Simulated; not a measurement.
**CsLi3O8: a trial structure relaxed**

Where does this trial cell of CsLi3O8 go when cell and atoms are let free?

Method: DFT PBE, scalar-relativistic, plane waves, PAW.

**1. Starting point**

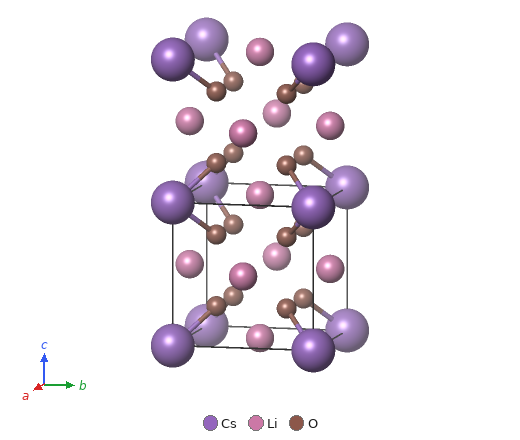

Start, viewed slightly off an axis; caesium purple, lithium pink, oxygen brown. 1×1×2 cells are drawn. Atoms on the faces are drawn again on the opposite ones.

Structure file:

```
CELL_PARAMETERS angstrom
5.62397 0.00000 0.00000
0.00000 5.62397 0.00000
0.00000 0.00000 5.62397
ATOMIC_POSITIONS crystal
Cs 0.00000 0.00000 0.00000
Li 0.50000 0.50000 0.00000
Li 0.50000 0.00000 0.50000
Li 0.00000 0.50000 0.50000
O 0.25000 0.25000 0.25000
O 0.75000 0.75000 0.25000
O 0.75000 0.25000 0.75000
O 0.25000 0.75000 0.75000
O 0.75000 0.75000 0.75000
O 0.25000 0.25000 0.75000
O 0.25000 0.75000 0.25000
O 0.75000 0.25000 0.25000
```

A structure generator made this guess: ordered mixture on the cation sites of fluorite (Pm-3m, No. 221). Its size is a rough estimate.

**2. The guess as it stands, on a coarse mesh**

The input, input.yaml:

```yaml
crystal:
  lattice:
    - [5.62396897, 0.0, 0.0]
    - [0.0, 5.62396897, 0.0]
    - [0.0, 0.0, 5.62396897]
  atoms:
    - { symbol: Cs, position: [0.0, 0.0, 0.0] }
    - { symbol: Li, position: [0.5, 0.5, 0.0] }
    - { symbol: Li, position: [0.5, 0.0, 0.5] }
    - { symbol: Li, position: [0.0, 0.5, 0.5] }
    - { symbol: O, position: [0.25, 0.25, 0.25] }
    - { symbol: O, position: [0.75, 0.75, 0.25] }
    - { symbol: O, position: [0.75, 0.25, 0.75] }
    - { symbol: O, position: [0.25, 0.75, 0.75] }
    - { symbol: O, position: [0.75, 0.75, 0.75] }
    - { symbol: O, position: [0.25, 0.25, 0.75] }
    - { symbol: O, position: [0.25, 0.75, 0.25] }
    - { symbol: O, position: [0.75, 0.25, 0.25] }
basis:
  ecutwfc: 420
kpoints:
  mp_grid: { grid: [4, 4, 4] }
hamiltonian:
  xc: pbe
scf:
  occupations: { method: gaussian, width: 0.1 }
  lower_state_search: "off"
output:
  forces: true
  stress: true
  eigenvalues: true
```

Run with:

```bash
> dft run input.yaml --threads 1 --pin off --max-ram 2048MiB --backend cpu --events-out ev --progress --plain --runs-dir out
```

The log of the run, shortened:

```text
[...]
SCF converged after 7 iterations
Free energy (F): -10798.403217 eV
[...]
E sigma→0 (E₀):  -10798.363982 eV
Entropy (-TS):   -0.078471 eV (-6.539 meV/atom)
Fermi energy:    0.741098 eV
[...]
--- Forces (eV/Å), atoms counted from 1 ---
  atom   1  Cs     0.00000000     0.00000000     0.00000000
  atom   2  Li     0.00000000    -0.00000000     0.00000000
  atom   3  Li    -0.00000000    -0.00000000     0.00000000
  atom   4  Li     0.00000000     0.00000000     0.00000000
  atom   5  O     -0.12752513    -0.12752513    -0.12752513
  atom   6  O      0.12752513     0.12752513    -0.12752513
  atom   7  O      0.12752513    -0.12752513     0.12752513
  atom   8  O     -0.12752513     0.12752513     0.12752513
[...]
--- Stress (GPa, compression-positive) ---
      -11.834925       0.000000       0.000000
        0.000000     -11.834925       0.000000
        0.000000       0.000000     -11.834925
  P = ⅓ Tr σ = -11.8349 GPa (-118.349 kbar)
--- Band table (eV; the first three rows and the last of 10) ---
[...]
```

Run time: 5.4 s. Hardware: 1 thread of Intel Xeon Platinum 8488C (Sapphire Rapids), shared host; peak memory 0.48 GiB.

From the probe: pressure -11.8 GPa, largest force 0.22 eV/Å, gap on this mesh none (metal). A cheap, loose relaxation comes first.

**3. Spin check on a coarse mesh**

The input, input.yaml:

```yaml
crystal:
  lattice:
    - [5.62396897, 0.0, 0.0]
    - [0.0, 5.62396897, 0.0]
    - [0.0, 0.0, 5.62396897]
  atoms:
    - { symbol: Cs, position: [0.0, 0.0, 0.0] }
    - { symbol: Li, position: [0.5, 0.5, 0.0] }
    - { symbol: Li, position: [0.5, 0.0, 0.5] }
    - { symbol: Li, position: [0.0, 0.5, 0.5] }
    - { symbol: O, position: [0.25, 0.25, 0.25], spin: 1.0 }
    - { symbol: O, position: [0.75, 0.75, 0.25], spin: 1.0 }
    - { symbol: O, position: [0.75, 0.25, 0.75], spin: 1.0 }
    - { symbol: O, position: [0.25, 0.75, 0.75], spin: 1.0 }
    - { symbol: O, position: [0.75, 0.75, 0.75], spin: 1.0 }
    - { symbol: O, position: [0.25, 0.25, 0.75], spin: 1.0 }
    - { symbol: O, position: [0.25, 0.75, 0.25], spin: 1.0 }
    - { symbol: O, position: [0.75, 0.25, 0.25], spin: 1.0 }
basis:
  ecutwfc: 420
kpoints:
  mp_grid: { grid: [4, 4, 4] }
hamiltonian:
  xc: pbe
scf:
  occupations: { method: gaussian, width: 0.1 }
  lower_state_search: "off"
output:
  forces: true
  stress: true
  eigenvalues: true
  populations: true
magnetization:
  spin_polarized: true
```

Run with:

```bash
> dft run input.yaml --threads 1 --pin off --max-ram 2048MiB --backend cpu --events-out ev --progress --plain --runs-dir out
```

The log of the run, shortened:

```text
[...]
SCF converged after 16 iterations
Magnetization: 11.5265 μB (38.7633 up, 27.2367 down)
Absolute magnetization: 11.6791 μB (∫|ρ↑−ρ↓|, with the PAW one-centre terms)
Spin contamination: 0.0625 ħ² per cell (⟨S²⟩ above its minimum at these occupations)
[...]
Free energy (F): -10799.790148 eV
[...]
E sigma→0 (E₀):  -10799.764207 eV
Entropy (-TS):   -0.051883 eV (-4.324 meV/atom)
Fermi energy:    1.146518 eV
[...]
  site symbol       q [e]    m [muB]
     0     Cs      7.4262     0.5789
     1     Li      2.2680    -0.0316
     2     Li      2.2680    -0.0316
     3     Li      2.2680    -0.0316
     4      O      6.4280     1.3934
     5      O      6.4280     1.3934
     6      O      6.4280     1.3934
     7      O      6.4280     1.3934
     8      O      6.4280     1.3934
     9      O      6.4280     1.3934
    10      O      6.4280     1.3934
    11      O      6.4280     1.3934
  spilling = 0.005242 (of n_electrons = 66.000000)
```

Wall time 15 s (1 thread of Intel Xeon Platinum 8488C (Sapphire Rapids), shared host); peak memory 0.56 GiB.

Site by site:

```
atom  moment in the atom's sphere (μB)  Löwdin electrons
 Cs1                              0.46              7.43
 Li2                             -0.01              2.27
 Li3                             -0.01              2.27
 Li4                             -0.01              2.27
  O5                              1.33              6.43
  O6                              1.33              6.43
  O7                              1.33              6.43
  O8                              1.33              6.43
  O9                              1.33              6.43
 O10                              1.33              6.43
 O11                              1.33              6.43
 O12                              1.33              6.43
```

The Löwdin counts miss 0.35 of the 66 electrons, which the atomic orbitals do not span, so they are no charges.

The same cell is solved with trial moments on O. The largest site moment that stays is 1.33 μB and the cell's total 11.53 μB. The workflow keeps spin only above 0.25 μB on a site, so spin is kept from here on.

(Continued in part 2 of 3.)
